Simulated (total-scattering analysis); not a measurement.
# Who sits next to whom in disordered B₂O₃?

120 atoms of disordered B₂O₃ at 1500 K were simulated by ab initio molecular dynamics, DFT, PBE, plane waves, PAW, Langevin thermostat, no spin, fixed volume, run in the unnamed code. The density is 1.55 g/cm³, the mean pressure −2.6 GPa. All curves are averages over 2.3 ps. Such a short run of a small cell gives bond lengths well, but not slow rearrangements or the number of rare bonds. It starts from the last frame of a classical run.

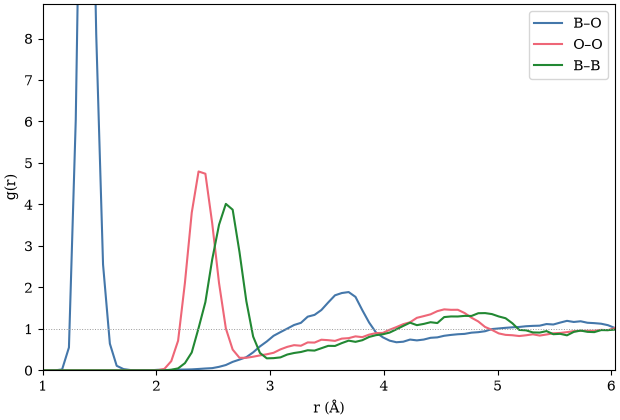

The first peak of B–O runs out of the frame, up to g = 16. The B–O curve has its first peak at 1.38 Å and its first minimum at 1.76 Å. Counting up to there gives 3.00 O atoms around each B. Seen from O there are 2.00 B: the same bonds, shared out over 1.50 times as many atoms. Between this shell and the next g(r) falls nearly to zero, so the count doesn't depend on the exact end. O–O and B–B pairs mostly aren't bonded: their first peaks are distances between second neighbours.

```
pair a–b  first peak (Å)  end of the first shell (Å)  g there  b around a  a around b
     B–O            1.38                        1.76     0.03        3.00        2.00
     O–O            2.40                        2.82     0.32        4.21        4.21
     B–B            2.63                        3.04     0.31        3.17        3.17
```

The run (unnamed code, dynamics of 3000 steps, PBE, B2O3, 120 atoms, k-mesh 1×1×1, cutoff 420 eV) took 17 min on 1 × NVIDIA GB200 with 16 threads of Arm Neoverse V2, shared host.
